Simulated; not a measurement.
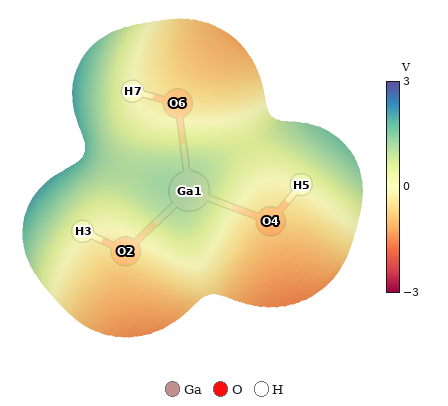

GaH3O3. The molecular electrostatic potential painted on the density surface at 0.001 e/bohr³, seen across its widest extent; red is negative and blue positive.

Level of theory: RKS PBE-D4/def2-SVP.

Input file:

```
crystal:
  periodic: [false, false, false]
  atoms:
    - { symbol: Ga, position_ang: [0.0, 0.0, 0.0] }
    - { symbol: O, position_ang: [0.0, 0.0, 1.79] }
    - { symbol: H, position_ang: [-0.9095, -0.2814, 2.1271] }
    - { symbol: O, position_ang: [1.5501, 0.0, -0.895] }
    - { symbol: H, position_ang: [1.85, -0.9519, -1.0499] }
    - { symbol: O, position_ang: [-1.5501, 0.0, -0.895] }
    - { symbol: H, position_ang: [-2.0598, -0.8467, -0.6865] }
basis:
  gaussian: { orbitals: def2-SVP }
hamiltonian:
  xc: pbe
  dispersion: d4
relax:
  f_tol: 0.02
  max_steps: 40
output:
  orbitals: {}
```

Run with:

```sh
dft run input.yaml --threads 2 --pin off --max-ram 3072MiB --backend cpu --events-out ev --progress --plain --runs-dir out
```

The fields are those of the run's last geometry, not of the input's.

Which sites attract a positive test charge, and which a negative one?

A positive charge is drawn to the negative regions and a negative charge to the positive ones. The most negative region (about −1.5 V, or −35 kcal/mol for a unit charge) lies over O4, the most positive (about +2.1 V, or +48 kcal/mol for a unit charge) over H3 and H7. O4 is a likely acceptor of a hydrogen bond.

Cost: the PBE-D4/def2-SVP relaxation behind this (7 atoms in its input) took 12 s of wall time on 2 threads of Arm Neoverse V1, with a peak memory of 0.13 GiB. The host was shared, so the time is rough. The program was a development build.
